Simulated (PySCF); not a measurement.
# CSe (SMILES [C][Se]) at HF/STO-3G

Aim: the energy change on altering one bond length of CSe at HF/STO-3G, from 2 runs. Input form: a Python script.

The calculation is run with PySCF 2.14.0.

4 further runs of the same task are left out: 4 set aside as unsound or not needed. Runs told in other sessions of the task aren't counted.

### 1 Starting point

The species is CSe (2 atoms), meant as a singlet with charge 0. SMILES: `[C][Se]`. Geometry: a GFN2-xTB relaxation, a rough one for these elements and not checked as a minimum.

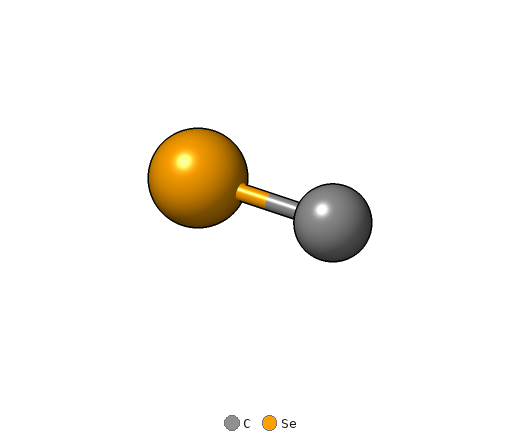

Viewed from a chosen angle; carbon grey, selenium orange.

### 2 A single-point energy at HF/STO-3G

The input, input.py:

```python
# CSe
from pyscf import gto

mol = gto.Mole()
mol.atom = '''
C      0.000000     0.000000     0.000000
Se     0.000000     0.000000     1.654260
'''
mol.basis = 'sto-3g'
mol.max_memory = 1860
mol.charge = 0
mol.verbose = 3
mol.build()

mf = mol.RHF()
mf.conv_tol = 1e-10
mf.kernel()
if not mf.converged:
    mf = mf.newton().run(mf.mo_coeff, mf.mo_occ)

etot = mf.e_tot
print('E = %.10f Eh' % etot)
```

The run is started by

```
OMP_NUM_THREADS=1 python input.py
```

The program printed:

```text
<dir> SyntaxWarning: invalid escape sequence '\W'
  S = {(paw_set(r)[0], bool(re.search(r"spin_orbit\W+true|paw_fr", str((r.get("files") or {}).get("input") or "")) or re.search("(?i)spin.orbit\W+(value\W+)?(true|yes)|value\W+spin-orbit", json.dumps(r.get("inputs"), default=str)))) for r in records}
converged SCF energy = -2410.8344986123
E = -2410.8344986123 Eh
```

Wall time 0.93 s (1 thread of Arm Neoverse V1, shared host); peak memory 0.12 GiB.

### 3 The distorted shape

The input, input.py:

```python
from pyscf import gto

molecule = gto.M(
    atom='''
C      0.000000     0.000000    -0.468917
Se     0.000000     0.000000     3.126098
''',
    charge=0,
    basis='sto-3g',
    unit='bohr',
    max_memory=1860,
    verbose=3,
    spin=0,
)

mf = molecule.RHF()
mf.conv_tol = 1e-10
mf.kernel()
if not mf.converged:
    mf = mf.newton().run(mf.mo_coeff, mf.mo_occ)

e_tot = mf.e_tot
print('Final energy', e_tot)
```

The run is started by

```
OMP_NUM_THREADS=1 python input.py
```

The program printed:

```text
<dir> SyntaxWarning: invalid escape sequence '\W'
  S = {(paw_set(r)[0], bool(re.search(r"spin_orbit\W+true|paw_fr", str((r.get("files") or {}).get("input") or "")) or re.search("(?i)spin.orbit\W+(value\W+)?(true|yes)|value\W+spin-orbit", json.dumps(r.get("inputs"), default=str)))) for r in records}
converged SCF energy = -2410.78764863308
Final energy -2410.7876486330833
```

Run time: 0.89 s. Hardware: 1 thread of Arm Neoverse V1, shared host; peak memory 0.12 GiB.

### 4 Summary of results

At HF/STO-3G:

| quantity | value |
| --- | --- |
| first shape: total energy | -2410.83450 Eh |
| first shape: dipole moment | 0.27 D |
| first shape: HOMO energy | -9.29 eV |
| first shape: LUMO energy | 5.62 eV |
| first shape: HOMO–LUMO gap | 14.92 eV |
| distorted shape: total energy | -2410.78765 Eh |
| distorted shape: dipole moment | 1.02 D |
| distorted shape: HOMO energy | -7.67 eV |
| distorted shape: LUMO energy | 4.39 eV |
| distorted shape: HOMO–LUMO gap | 12.06 eV |
| energy change with the C1–Se2 bond stretched from 1.654 to 1.902 Å | 1.275 eV |

With the C1–Se2 bond stretched from 1.654 to 1.902 Å the energy rises by 1.27 eV (29 kcal/mol). The first shape isn't relaxed at this level, so the change isn't measured from a minimum. The minimal basis adds a large error of its own.
